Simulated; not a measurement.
# Ti/MgO/TiB₂, plane by plane

A film of MgO between Ti and TiB₂, with empty space beyond the electrodes. The picture shows the structure after relaxing the atoms with PBE.

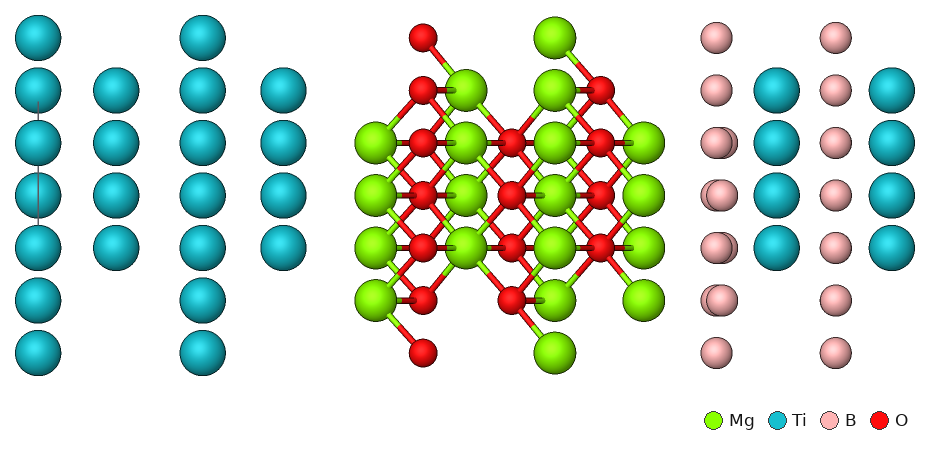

MgO has the rock-salt structure here. Left to right the picture shows four planes of Ti, seven planes that each hold Mg or O, and four planes of TiB₂. From its first to its last plane the MgO film measures 7.48 Å. Next to it the electrodes' nearest planes stand 2.58 Å away on the left and 2.11 Å on the right. To share one net in the plane, the materials are stretched (+) or compressed (−) along the interface: MgO by −2.5 % and TiB₂ by −3.3 %.

```
plane  atoms  distance to the next (Å)
    1   1 Ti                      2.18
    2   1 Ti                      2.41
    3   1 Ti                      2.25
    4   1 Ti                      2.58
    5   1 Mg                      1.32
    6    1 O                      1.20
    7   1 Mg                      1.28
    8    1 O                      1.20
    9   1 Mg                      1.28
   10    1 O                      1.20
   11   1 Mg                      2.11
   12    2 B                      1.60
   13   1 Ti                      1.65
   14    2 B                      1.56
   15   1 Ti
```

Run time: 78 s on 4 threads of Arm Neoverse V1, shared host (relaxation of atoms, PBE, Mg4Ti6B4O3, 17 atoms, k-mesh 12×12×1, cutoff 420 eV).
